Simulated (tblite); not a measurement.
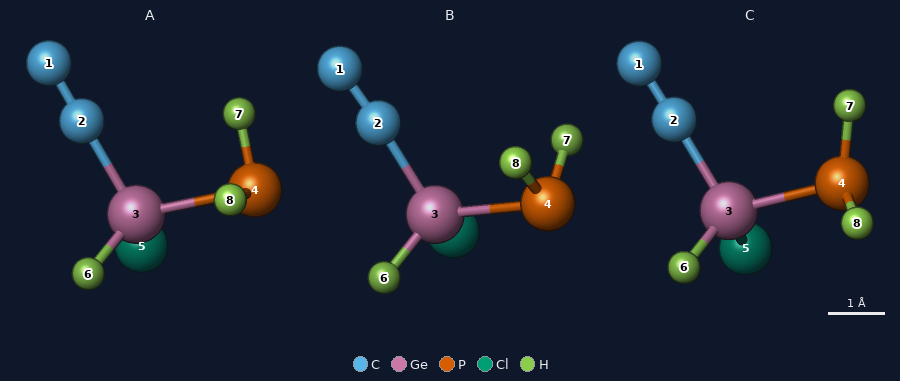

3 geometries from one relaxation of C2H3ClGeP (multiplicity 2), in shuffled order. A ball-and-stick model, seen at a tilt.

Level of theory: GFN2-xTB geometry optimisation, gas phase in tblite. 

> Order the frames from highest to lowest energy.

C, A, B. They are steps 0, 56, 91, at +67.5 kJ/mol, +3.54 kJ/mol relative to the last. The largest move after the best rigid fit is that of H8, 1.32 Å. Largest moves by element: H 1.32 Å, P 0.47 Å, C 0.38 Å, Cl 0.33 Å, Ge 0.13 Å. Near-neighbour distances that change, for instance: P4–H8 1.456 → 1.391 Å, Ge3–Cl5 2.175 → 2.111 Å, Ge3–P4 2.274 → 2.334 Å, P4–H7 1.432 → 1.392 Å. Bond angles that change, for instance: Ge3–P4–H8 113.1° → 92.6°, Ge3–P4–H7 111.9° → 91.8°, H7–P4–H8 107.2° → 92.7°. Over 91 geometry steps the energy falls by 67.5 kJ/mol.

The GFN2-xTB geometry optimisation behind this (8 atoms in its input) took 0.44 s on one thread of Arm Neoverse V2, with a peak memory of 0.18 GiB. The host was shared with other jobs.
